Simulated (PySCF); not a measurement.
## NMR shielding calculation of C₄H₉FGe

C₄H₉FGe, computed with GIAO PBE0/pcSseg-1 NMR shielding, non-relativistic, gas phase (PySCF 2.14.0).

The geometry comes from this level: GFN2-xTB. Figures and captions count atoms from 1; the log counts them from 0 in places.

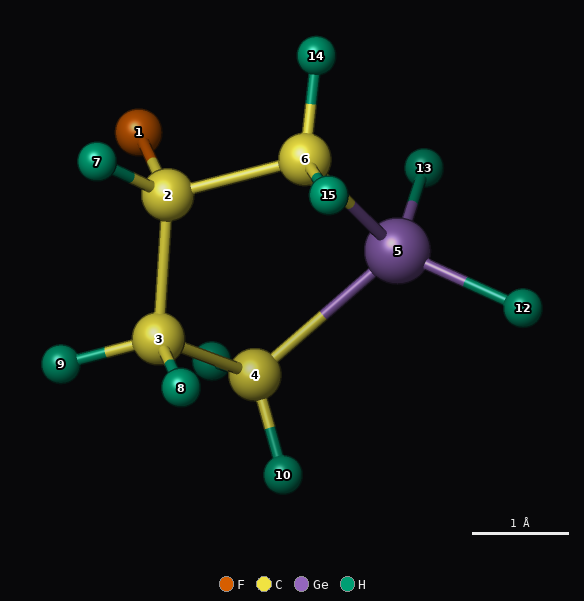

**Figure 1.** The structure as given in the input (ball-and-stick view, seen at a tilt; atoms are numbered from 1 in the order of the input). Sticks mark near contacts. Bond lengths as drawn: C–C 1.52 to 1.53 Å, C–F 1.39 Å, C–Ge 1.98 to 1.99 Å, C–H 1.09 to 1.10 Å and Ge–H 1.50 to 1.51 Å.

## The input
```
{"job": {"kind": "nmr", "xc": "PBE0", "basis": "pcSseg-1"}, "charge": 0, "multiplicity": 1}
F      0.103892    -0.765603    -1.794161
C      0.427339    -1.087619    -0.480500
C      1.320553     0.021826     0.063058
C      0.547567     1.342338     0.006453
Ge    -1.344450     0.803354     0.271849
C     -0.877230    -1.121127     0.294123
H      0.941739    -2.055299    -0.520971
H      1.576138    -0.233195     1.092611
H      2.242965     0.078176    -0.516981
H      0.921939     2.047041     0.746453
H      0.667758     1.798781    -0.975175
H     -1.982993     1.282364     1.548343
H     -2.257392     1.170893    -0.858712
H     -1.591920    -1.776407    -0.198322
H     -0.700317    -1.497533     1.300020
```

The first line tells a small driver script what to run in PySCF; the rest is the geometry in Å.

Run as:
```bash
OMP_NUM_THREADS=1 python <driver script> task.json out
```

## The program's output
```
coarse grid: 55688 points
cycle   1  E = -2333.7953407216  dE = -6.855e-02  |g| = 9.867e-01  |ddm| = 3.458e+00
cycle   2  E = -2333.7408446499  dE =  5.450e-02  |g| = 1.100e+00  |ddm| = 1.142e+00
cycle   3  E = -2333.8885990402  dE = -1.478e-01  |g| = 1.162e-01  |ddm| = 7.369e-01
cycle   4  E = -2333.8904622509  dE = -1.863e-03  |g| = 5.009e-02  |ddm| = 9.598e-02
cycle   5  E = -2333.8907799095  dE = -3.177e-04  |g| = 6.582e-03  |ddm| = 3.506e-02
cycle   6  E = -2333.8907884612  dE = -8.552e-06  |g| = 2.260e-03  |ddm| = 7.282e-03
final grid: 117824 points
cycle   7  E = -2333.8908073369  dE =  9.681e-07  |g| = 3.103e-03  |ddm| = 4.688e-03
cycle   8  E = -2333.8908051726  dE =  2.164e-06  |g| = 4.348e-03  |ddm| = 5.913e-03
cycle   9  E = -2333.8908096534  dE = -4.481e-06  |g| = 2.965e-04  |ddm| = 3.435e-03
cycle  10  E = -2333.8908096640  dE = -1.055e-08  |g| = 2.865e-05  |ddm| = 1.825e-04
cycle  11  E = -2333.8908096641  dE = -1.301e-10  |g| = 4.588e-06  |ddm| = 2.621e-05
```

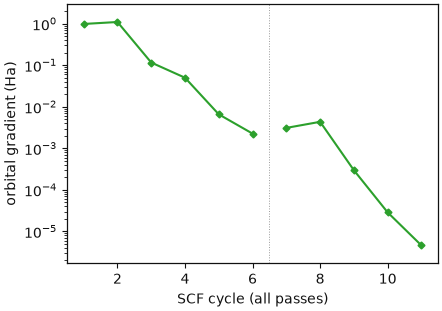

**Figure 2.** Convergence of the self-consistent field: orbital gradient against the SCF cycle. The dotted line marks the change from a coarse to the final integration grid. The first 6 cycles use a coarse grid, the final grid takes over at cycle 7, and the field converges after 11 cycles in all.

```
converged SCF energy = -2333.8908096641

GIAO shielding tensors (ppm)
atom      isotropic    diamagn.    paramagn.     s11        s22        s33       span
  0 F      372.000     477.326    -105.326    339.543    360.075    416.381     76.838
  1 C       88.830     244.632    -155.802     64.390     75.537    126.564     62.174
  2 C      149.881     248.686     -98.805    131.689    147.998    169.955     38.266
  3 C      181.031     248.444     -67.413    164.528    182.414    196.151     31.624
  4 Ge    1459.695    2754.175   -1294.479   1344.646   1455.817   1578.624    233.978
  5 C      166.321     250.947     -84.626    148.802    157.802    192.358     43.556
  6 H       26.222      29.678      -3.455     23.209     24.478     30.981      7.772
  7 H       30.635      31.018      -0.383     26.320     27.565     38.022     11.702
  8 H       29.241      29.719      -0.477     23.942     27.043     36.740     12.798
  9 H       30.569      29.479       1.090     24.951     27.651     39.105     14.154
 10 H       30.408      29.826       0.582     25.184     27.007     39.034     13.850
 11 H       27.566      28.685      -1.119     21.075     21.623     39.998     18.924
 12 H       27.542      28.898      -1.356     21.046     21.689     39.890     18.844
 13 H       30.098      30.010       0.088     25.733     26.847     37.714     11.981
 14 H       31.044      30.587       0.457     26.214     27.281     39.637     13.423
```

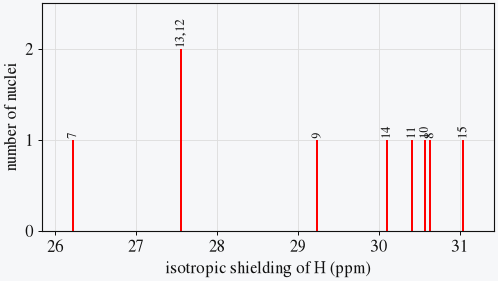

**Figure 3.** Isotropic shieldings of the hydrogen nuclei in this fixed geometry, labelled by atom number; shielding grows to the right, so chemical shift grows to the left. The least shielded is H7 (26.2 ppm), the most shielded H15 (31.0 ppm).

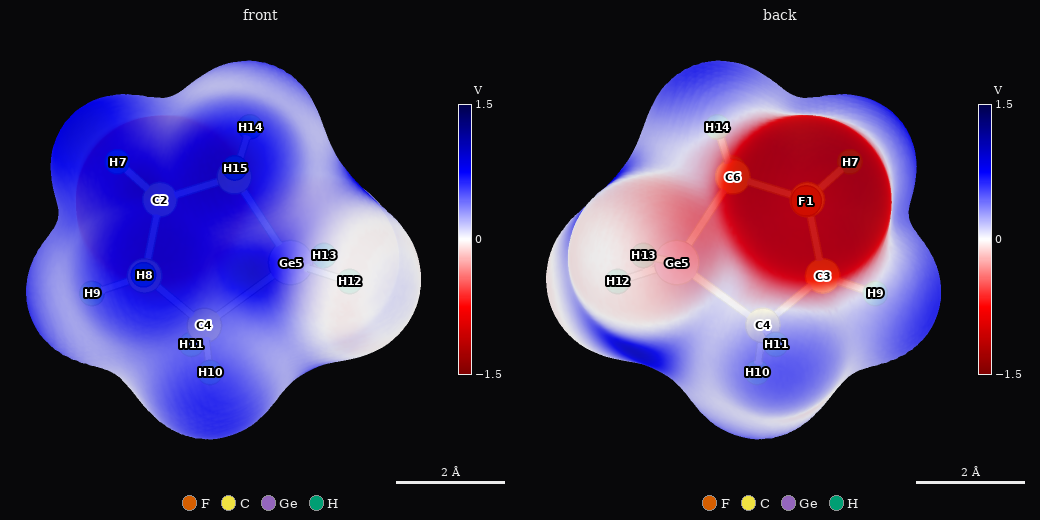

**Figure 4.** The molecular electrostatic potential painted on the density surface at 0.002 e/bohr³, seen face on and from behind; red is negative and blue positive. Its dipole moment is 1.73 D.

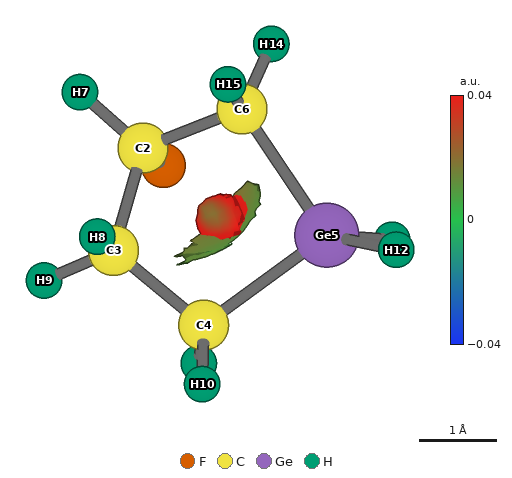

**Figure 5.** Non-covalent interaction (NCI) plot: the surface where the reduced density gradient is 0.5, for densities under 0.05 a.u., coloured by sign(λ₂)ρ; seen face on.

## Summary

- outcome: converged
- total energy: −2333.890810 hartree
- HOMO: −8.10 eV
- LUMO: 1.14 eV
- dipole moment: 1.73 D
- isotropic shielding, F: 372.0 ppm
- isotropic shielding, C: 88.8 to 181.0 ppm
- isotropic shielding, Ge: 1459.7 ppm
- isotropic shielding, H: 26.2 to 31.0 ppm
- hardware: 1 CPU thread, shared host
- wall time: 27 s
- peak memory: 0.81 GiB

Spin–orbit coupling is left out, which matters for the heavy atoms.

Hardware: one thread of Arm Neoverse V2. The machine was shared with other jobs.
